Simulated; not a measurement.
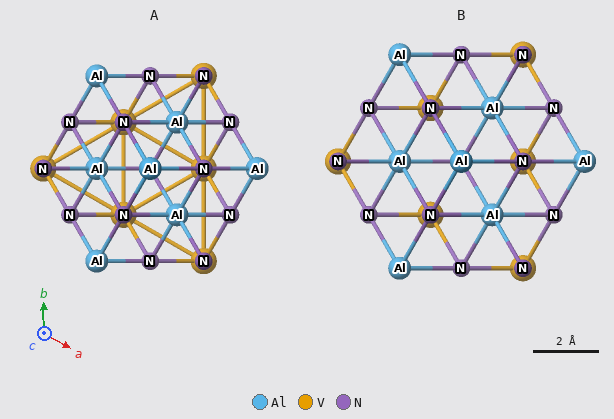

Two geometries of a crystal of Al$_{2}$VN$_{3}$ (a generated structure, set up in P-3m1) (coarse preliminary run), drawn at one scale. One is the start of a relaxation, the other its converged end. The picture is a ball-and-stick view of the atoms within 5.0 Å of the atom that moves most (axes of the cell of the calculation), seen along the c axis.

The calculation used DFT PBE, scalar-relativistic, plane waves, PAW. (plane-wave cutoff 420 eV; k-point mesh 6 × 6 × 2; occupations gaussian; smearing width 0.1 eV; collinear spin; cell and atoms relaxed; force threshold 0.04 eV/Å; at most 70 steps)

Q: Which of the two is the end point?

A: Structure A is the relaxed one. After 7 accepted moves (9 points after the start) the energy has fallen by 4.761 eV per cell of the calculation. Largest force component: 0.57 eV/Å at the start, 0.014 eV/Å at the end. The pressure goes from −42.59 to 0.02 GPa. The SCF was repeated twice at an unchanged geometry on a basis and grid sized afresh for the cell, which shifted the energy by 15.6 meV per cell of the calculation at most. The largest moves relative to the cell, 0.087 Å, are those of N atoms. Largest moves by element: N 0.087 Å, Al 0.024 Å. V stays in place. The volume changes by −32.7 %, with a = b 3.296 → 2.859 Å (−13.3 %), c 8.074 → 7.221 Å (−10.6 %). Some distances before and after: V–V 3.296 → 2.859 Å, Al–N 2.331 → 2.006 Å, Al–N 2.331 → 2.029 Å, N–V 2.331 → 2.095 Å. Bond angles that change, for instance: N–V–N 90.0° → 94.0°, V–N–V 90.0° → 86.0°, N–V–N 90.0° → 86.0°. The space group stays P-3m1 (No. 164). The program noted that the starting moments weren't kept. The run may lie on a higher electronic state than the lowest, so the end point isn't shown to be the ground-state structure.

Limits of the set-up: the k-point mesh may be coarse for a cell with partly filled bands.

Timing: the PBE cell relaxation behind this (6 atoms in its input) took 3.5 min of wall time on one thread of Intel Xeon at 2.5 GHz (Skylake/Cascade Lake), with a peak memory of 0.46 GiB. Launch command: `dft run input.yaml --threads 1 --pin off --max-ram 2560MiB --backend cpu --events-out ev --progress --plain --runs-dir out`. The host was shared, so the time is rough. The program was a development build.
